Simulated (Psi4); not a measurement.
# SVWN5/def2-SVPD run of C3H3N (SMILES [H]/N=C/C#C)

What is the vertical electron affinity of C3H3N at SVWN5/def2-SVPD? 

The results are computed with Psi4 1.11.

1 further run of the same task is left out (set aside as unsound or not needed).

## (1) The structure to begin with

C3H3N: 7 atoms, total charge 0, spin state singlet. SMILES: `[H]/N=C/C#C`. The coordinates come from a PBE0-D4/def2-TZVP relaxation.

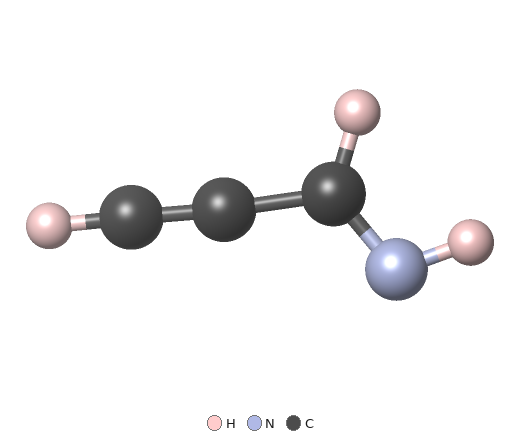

Viewed from a chosen angle; hydrogen pink, nitrogen light blue, carbon dark grey.

## (2) Energy and gradient at SVWN5/def2-SVPD

Contents of input.in:

```
memory 1.6 GB

molecule m {
  0 1
  H      0.841710    -2.014980     1.203370
  N      0.102900    -1.529480     0.695820
  C      0.496610    -0.371020     0.360310
  C     -0.343680     0.528040    -0.365300
  C     -0.996310     1.332180    -0.974190
  H      1.491240     0.025700     0.594490
  H     -1.592480     2.029580    -1.514510
  symmetry c1
  no_reorient
  no_com
}

set globals {
  basis                def2-SVPD
  puream               true
  e_convergence        1e-09
  d_convergence        1e-08
  scf_type             pk
  dft_radial_points    99
  dft_spherical_points 590
}

result, w = gradient("scf", dft_functional={"name": "SVWN5", "x_functionals": {"LDA_X": {}}, "c_functionals": {"LDA_C_VWN": {}}}, return_wfn=True)
print_variables()
```

The run is started by

```bash
$ psi4 -i input.in -o input.out -n 1
```

input.out:

```text
[...]
  Running in c1 symmetry.
[...]
  Nuclear repulsion =   90.453680095321630
[...]
  Multiplicity = 1
[...]
  Nalpha       = 14
  Nbeta        = 14
[...]
    Number of basis functions: 104
[...]
   @RKS iter   1:  -168.77355411425216   -1.21064e-01   7.73218e-03 ADIIS/DIIS
[...]
   @RKS iter  12:  -169.13798191042886   -7.73070e-12   5.59130e-09 DIIS
[...]
    Orbital Energies [Eh]
    ---------------------
    Doubly Occupied:
       1A    -13.874390     2A     -9.863201     3A     -9.814578
       4A     -9.811947     5A     -0.837521     6A     -0.694473
       7A     -0.601053     8A     -0.486355     9A     -0.479796
      10A     -0.424832    11A     -0.351833    12A     -0.275268
      13A     -0.267505    14A     -0.243368
[...]
  @RKS Final Energy:  -169.13798191042886
   => Energetics <=
    Nuclear Repulsion Energy =             90.4536800953216300
    One-Electron Energy =                -407.6900187489819132
    Two-Electron Energy =                 170.6859698142359605
    DFT Exchange-Correlation Energy =     -22.5876130710045722
    Empirical Dispersion Energy =           0.0000000000000000
    VV10 Nonlocal Energy =                  0.0000000000000000
    Total Energy =                       -169.1379819104288629
[...]
 Multipole Moments:
 ------------------------------------------------------------------------------------
     Multipole            Electronic (a.u.)      Nuclear  (a.u.)        Total (a.u.)
 ------------------------------------------------------------------------------------
 L = 1.  Multiply by 2.5417464519 to convert [e a0] to [Debye]
 Dipole X            :          7.3760674           -6.8020881            0.5739793
 Dipole Y            :          3.7785370           -3.2708514            0.5076856
 Dipole Z            :          1.3783922           -1.3624736            0.0159185
 Magnitude           :                                                    0.7664531
[...]
  -Total Gradient:
     Atom            X                  Y                   Z
    ------   -----------------  -----------------  -----------------
       1       -0.006608909949     0.007189836025    -0.005757814432
       2        0.008406950724     0.005862209779     0.000906454683
       3        0.012776239604    -0.009672868644     0.009322831736
       4       -0.023653943935     0.027611276966    -0.021410262434
       5        0.013217302132    -0.016683825824     0.012500812146
       6       -0.012354615132    -0.004723390211    -0.002996415194
       7        0.008217578292    -0.009581047758     0.007433701412
[...]
```

Wall time 23 s (1 thread of Intel Xeon at 2.70GHz, shared host); peak memory 0.58 GiB.

## (3) The doublet anion, same level

Contents of c3h3n.xyz:

```xyz
7
C3H3N
H      0.841710    -2.014980     1.203370
N      0.102900    -1.529480     0.695820
C      0.496610    -0.371020     0.360310
C     -0.343680     0.528040    -0.365300
C     -0.996310     1.332180    -0.974190
H      1.491240     0.025700     0.594490
H     -1.592480     2.029580    -1.514510
```

Contents of run.py:

```python
import psi4

psi4.set_memory('1600 MB')
psi4.set_num_threads(1)
psi4.core.set_output_file('psi4.out', False)

with open('c3h3n.xyz') as f:
    atoms = ''.join(f.readlines()[2:])
geom = psi4.geometry('-1 2\n' + atoms + 'symmetry c1')

options = {'basis': 'def2-SVPD', 'reference': 'uks', 'puream': True, 'e_convergence': 1e-09, 'd_convergence': 1e-08, 'scf_type': 'pk', 'dft_radial_points': 99, 'dft_spherical_points': 590, 'maxiter': 100}
psi4.set_options(options)

e = psi4.gradient('scf', dft_functional={"name": "SVWN5", "x_functionals": {"LDA_X": {}}, "c_functionals": {"LDA_C_VWN": {}}}, molecule=geom)
print('gradient / Eh bohr^-1')
print(e.np.round(6))
for k, v in sorted(psi4.core.scalar_variables().items()):
    print(f'{k:45s} {v:18.10f}')
```

The run is started by

```bash
$ python run.py
```

psi4.out, shortened:

```text
[...]
  Running in c1 symmetry.
[...]
  Nuclear repulsion =   90.453680095321630
[...]
  Multiplicity = 2
[...]
  Nalpha       = 15
  Nbeta        = 14
[...]
    Number of basis functions: 104
[...]
   @UKS iter   1:  -168.48622468616435    1.66265e-01   9.98662e-03 DIIS/ADIIS
[...]
   @UKS iter  15:  -169.12489247083843   -3.58114e-12   9.75128e-09 DIIS
[...]
   @S^2 Observed:                7.513945570E-01
[...]
  @UKS Final Energy:  -169.12489247083843
   => Energetics <=
    Nuclear Repulsion Energy =             90.4536800953216300
    One-Electron Energy =                -414.4156375726485066
    Two-Electron Energy =                 177.7124600282391498
    DFT Exchange-Correlation Energy =     -22.8753950217506770
    Empirical Dispersion Energy =           0.0000000000000000
    VV10 Nonlocal Energy =                  0.0000000000000000
    Total Energy =                       -169.1248924708384322
[...]
 Multipole Moments:
 ------------------------------------------------------------------------------------
     Multipole            Electronic (a.u.)      Nuclear  (a.u.)        Total (a.u.)
 ------------------------------------------------------------------------------------
 L = 1.  Multiply by 2.5417464519 to convert [e a0] to [Debye]
 Dipole X            :         -0.5905382            1.1142031            0.5236650
 Dipole Y            :          0.1768379            0.2280022            0.4048401
 Dipole Z            :         -0.3153269            0.3547933            0.0394664
 Magnitude           :                                                    0.6630823
[...]
  -Total Gradient:
     Atom            X                  Y                   Z
    ------   -----------------  -----------------  -----------------
       1       -0.003990776383     0.006519350877    -0.004408166574
       2        0.026115402853     0.085039911176    -0.025760320721
       3        0.009980099096    -0.090059878990     0.042561309713
       4       -0.071760333542     0.068438272773    -0.058402242967
       5        0.046858524157    -0.055157888823     0.042613924336
       6       -0.013898031294    -0.007237643268    -0.002548083538
       7        0.006695723659    -0.007539895789     0.005942874347
[...]
```

Standard output:

```text
gradient / Eh bohr^-1
[[-0.003991  0.006519 -0.004408]
 [ 0.026115  0.08504  -0.02576 ]
 [ 0.00998  -0.09006   0.042561]
 [-0.07176   0.068438 -0.058402]
 [ 0.046859 -0.055158  0.042614]
 [-0.013898 -0.007238 -0.002548]
 [ 0.006696 -0.00754   0.005943]]
CURRENT ENERGY                                   -169.1248924708
CURRENT REFERENCE ENERGY                         -169.1248924708
DD SOLVATION ENERGY                                 0.0000000000
DFT FUNCTIONAL TOTAL ENERGY                      -169.1248924708
DFT TOTAL ENERGY                                 -169.1248924708
DFT VV10 ENERGY                                     0.0000000000
DFT XC ENERGY                                     -22.8753950218
GRID ELECTRONS ALPHA                               14.9999999175
GRID ELECTRONS BETA                                13.9999999850
GRID ELECTRONS TOTAL                               28.9999999025
NUCLEAR REPULSION ENERGY                           90.4536800953
ONE-ELECTRON ENERGY                              -414.4156375726
PCM POLARIZATION ENERGY                             0.0000000000
PE ENERGY                                           0.0000000000
SCF ITERATION ENERGY                             -169.1248924708
SCF ITERATIONS                                     15.0000000000
SCF TOTAL ENERGY                                 -169.1248924708
TWO-ELECTRON ENERGY                               177.7124600282
XC GRID RADIAL POINTS                              99.0000000000
XC GRID SPHERICAL POINTS                          590.0000000000
XC GRID TOTAL POINTS                           392302.0000000000
```

Wall time 34 s (1 thread of Intel Xeon at 2.70GHz, shared host); peak memory 0.58 GiB.

## (4) Results

Level: SVWN5/def2-SVPD.

| quantity | value |
| --- | --- |
| singlet C3H3N: total energy | -169.13798 Eh |
| singlet C3H3N: dipole moment | 1.95 D |
| singlet C3H3N: HOMO energy | -6.62 eV |
| singlet C3H3N: LUMO energy | -2.80 eV |
| singlet C3H3N: HOMO–LUMO gap | 3.82 eV |
| singlet C3H3N: largest force on an atom | 2.170 eV/Å |
| doublet anion: total energy | -169.12489 Eh |
| doublet anion: HOMO energy (highest over α and β) | 3.42 eV |
| doublet anion: LUMO energy (lowest over α and β) | 4.04 eV |
| doublet anion: ⟨S²⟩ | 0.751 |
| doublet anion: largest force on an atom | 5.918 eV/Å |
| vertical electron affinity (to the doublet anion) | -0.356 eV |

In words: The anion lies 0.36 eV (34.4 kJ/mol) above the neutral: the electron isn't bound at this level, and such a value depends on the basis. The largest force (singlet C3H3N) is 2.17 eV/Å: the shape isn't a stationary point for this species at this level. The HOMO (doublet anion) lies at positive energy, 3.42 eV, as semi-local functionals often give for anions; only total energies tell whether the electron is bound.
